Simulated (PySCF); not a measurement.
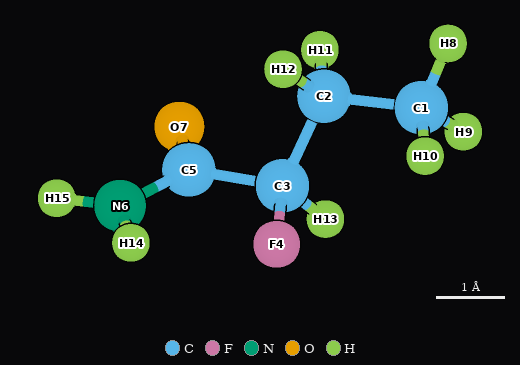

**Figure 1.** The structure as given in the input (ball-and-stick view, seen at a tilt; atoms are numbered from 1 in the order of the input).

## Excited-state calculation, with input and output: C4H8FNO

- system: C4H8FNO
- method: TDDFT PBE0/def2-SVPD, vertical, gas phase, core orbitals frozen in the response (PySCF 2.14.0)

The geometry comes from this level: GFN2-xTB.

### Log
```
coarse grid: 12544 points
cycle   1  E = -386.1860936352  dE =  9.023e-01  |g| = 8.927e-01  |ddm| = 4.960e+00
cycle   2  E = -385.6785470918  dE =  5.075e-01  |g| = 1.830e+00  |ddm| = 2.742e+00
cycle   3  E = -386.3359624214  dE = -6.574e-01  |g| = 2.367e-01  |ddm| = 2.030e+00
cycle   4  E = -386.3462936808  dE = -1.033e-02  |g| = 8.725e-02  |ddm| = 3.388e-01
cycle   5  E = -386.3476371881  dE = -1.344e-03  |g| = 2.184e-02  |ddm| = 1.127e-01
cycle   6  E = -386.3477445721  dE = -1.074e-04  |g| = 4.947e-03  |ddm| = 3.157e-02
cycle   7  E = -386.3477496135  dE = -5.041e-06  |g| = 1.212e-03  |ddm| = 7.017e-03
final grid: 121616 points
cycle   8  E = -386.4035695869  dE = -2.870e-05  |g| = 1.331e-02  |ddm| = 1.128e-01
cycle   9  E = -386.4034873008  dE =  8.229e-05  |g| = 2.444e-02  |ddm| = 3.857e-02
cycle  10  E = -386.4036048720  dE = -1.176e-04  |g| = 2.746e-03  |ddm| = 2.470e-02
cycle  11  E = -386.4036064817  dE = -1.610e-06  |g| = 3.154e-04  |ddm| = 3.042e-03
cycle  12  E = -386.4036064947  dE = -1.301e-08  |g| = 1.551e-04  |ddm| = 4.899e-04
cycle  13  E = -386.4036064987  dE = -4.020e-09  |g| = 3.023e-05  |ddm| = 1.858e-04
cycle  14  E = -386.4036064989  dE = -1.819e-10  |g| = 1.014e-05  |ddm| = 5.986e-05
```

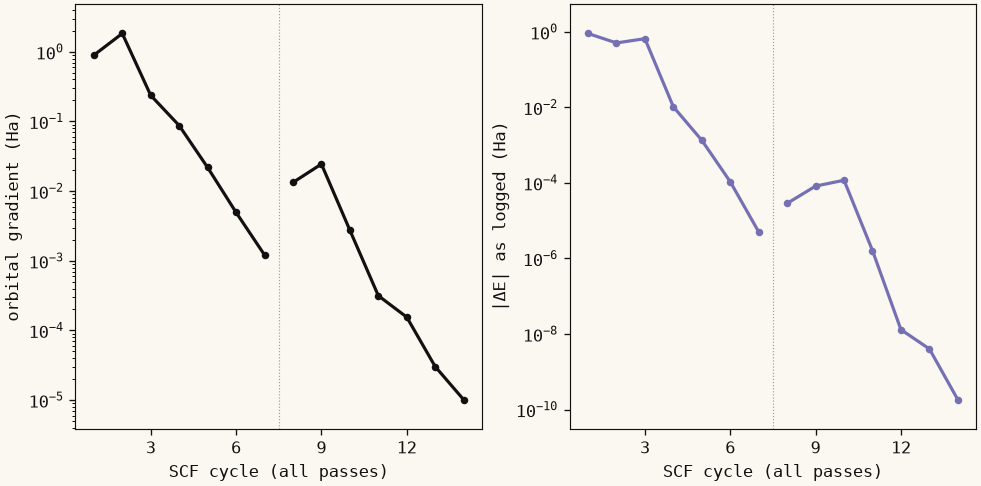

**Figure 2.** Convergence of the self-consistent field: orbital gradient and size of the energy change against the SCF cycle. The dotted line marks the change from a coarse to the final integration grid. The first 7 cycles use a coarse grid, the final grid takes over at cycle 8, and the field converges after 14 cycles in all.

```
converged SCF energy = -386.4036064989

Static polarisability (au): isotropic 61.633, principal 50.770 62.286 71.844

Singlet excitations
state   eV       nm        f      main configurations
  1   5.7729    214.8   0.00101   H->L 0.94
  2   7.0999    174.6   0.01490   H->L+1 0.82, H-1->L 0.10
  3   7.4850    165.6   0.01135   H-1->L+1 0.82, H-1->L+2 0.12
  4   7.6517    162.0   0.13115   H-1->L 0.51, H->L+2 0.23, H->L+1 0.11
  5   7.9356    156.2   0.05982   H->L+2 0.60, H-1->L 0.18, H->L+3 0.15
  6   8.1153    152.8   0.02561   H->L+3 0.82, H->L+2 0.09

Triplet excitations (Tamm-Dancoff, eV): 5.2814 5.5924
```

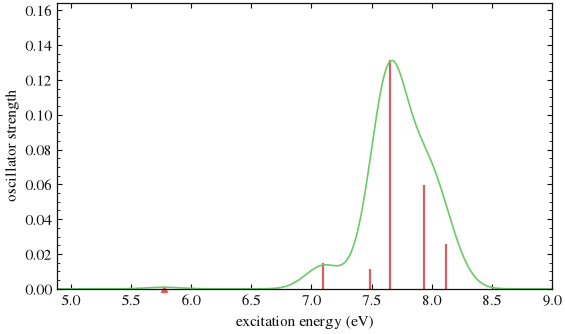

**Figure 3.** Computed excitations as sticks (degenerate states added up, dark ones marked on the axis), with a Gaussian envelope of 0.35 eV full width at half maximum, scaled to the tallest. Of the 6 states the lowest lies at 5.77 eV (f = 0.001); the strongest line is at 7.65 eV, or 162 nm (f = 0.131).

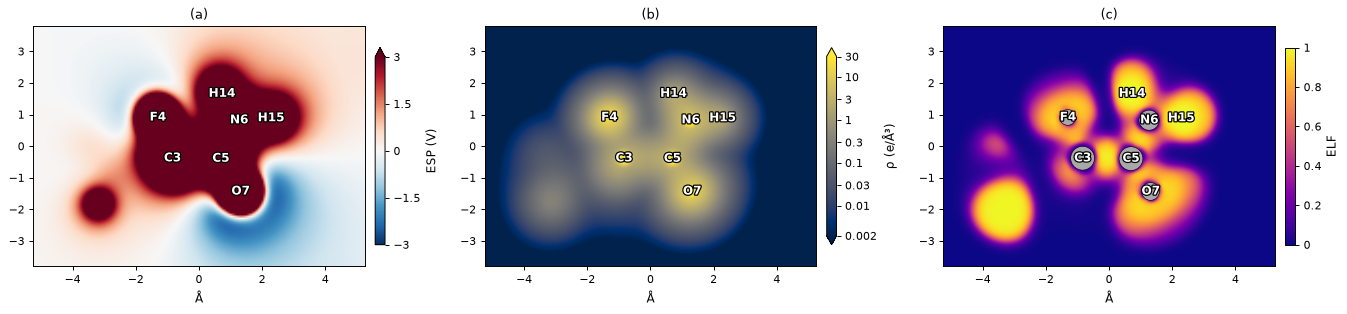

**Figure 4.** (a) electrostatic potential; (b) electron density; (c) electron localisation function on the plane of atoms C5, N6 and H15. Grey discs, where drawn, cover atomic cores. The section cuts through C, F, N, O and H sites. C–O (1.21 Å): ρ is about 3.3 e/Å³ halfway; the ELF peaks at about 0.90 between the atoms (a double or triple bond). C–F (1.39 Å): ρ at the midpoint is about 2 e/Å³, with its minimum of 1.5 e/Å³ about 0.5 Å from C; the ELF peaks at about 0.85 between the atoms, which marks a polar covalent bond. C–C (1.53 Å): ρ at the midpoint is about 1.7 e/Å³; the ELF peaks at about 1 between the atoms (a covalent bond). N–H (1.01 Å): ρ is about 2.9 e/Å³ halfway, with its minimum of 2.3 e/Å³ about 0.8 Å from N; the ELF climbs to about 1 towards the hydrogen, as it does in any bond to H; a covalent bond by its length.

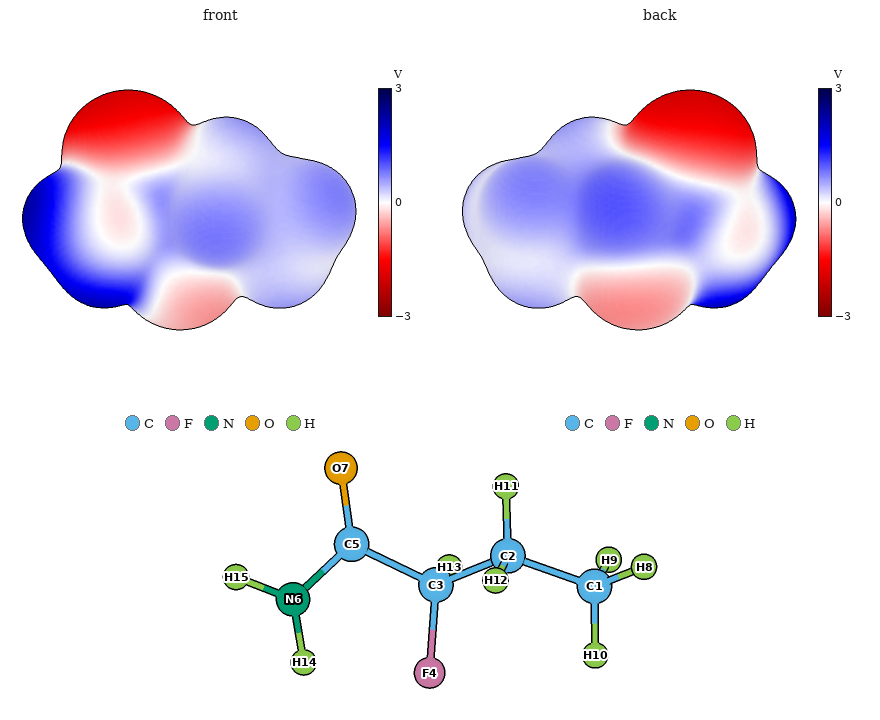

**Figure 5.** The molecular electrostatic potential painted on the density surface at 0.002 e/bohr³, seen face on and from behind; the colour scale runs from red (negative) to blue (positive). The bare structure is drawn below in the same view.

The run was set up as follows.

### Input
```
{"job": {"kind": "uv", "xc": "PBE0", "basis": "def2-SVPD", "nstates": 6, "ntriplets": 2}, "charge": 0, "multiplicity": 1}
C     -2.218947     0.228429     0.098241
C     -0.807931    -0.038295     0.607208
C      0.192004    -0.187837    -0.537523
F      0.301564     1.008712    -1.227458
C      1.558860    -0.618194     0.003005
N      2.537568     0.291435    -0.148196
O      1.710276    -1.689667     0.543800
H     -2.898463     0.368924     0.934866
H     -2.573887    -0.607686    -0.499998
H     -2.234694     1.126088    -0.515500
H     -0.776019    -0.959390     1.190285
H     -0.479027     0.785736     1.244510
H     -0.155887    -0.931568    -1.264523
H      2.377045     1.159195    -0.629763
H      3.463125     0.072107     0.179133
```

The first line tells a small driver script what to run in PySCF; the rest is the geometry in Å.

Run as:
```bash
OMP_NUM_THREADS=1 python <driver script> task.json out
```

### Key numbers

| quantity | value |
| --- | --- |
| outcome | converged |
| total energy | −386.403606 hartree |
| HOMO | −7.61 eV |
| LUMO | 0.37 eV |
| dipole moment | 2.26 D |
| mean polarisability | 61.63 a.u. |
| lowest singlet excitation | 5.77 eV |
| hardware | 1 CPU thread, shared host |
| wall time | 57 s |
| peak memory | 0.85 GiB |

Hardware: one thread of Arm Neoverse N1. The machine was shared with other jobs.
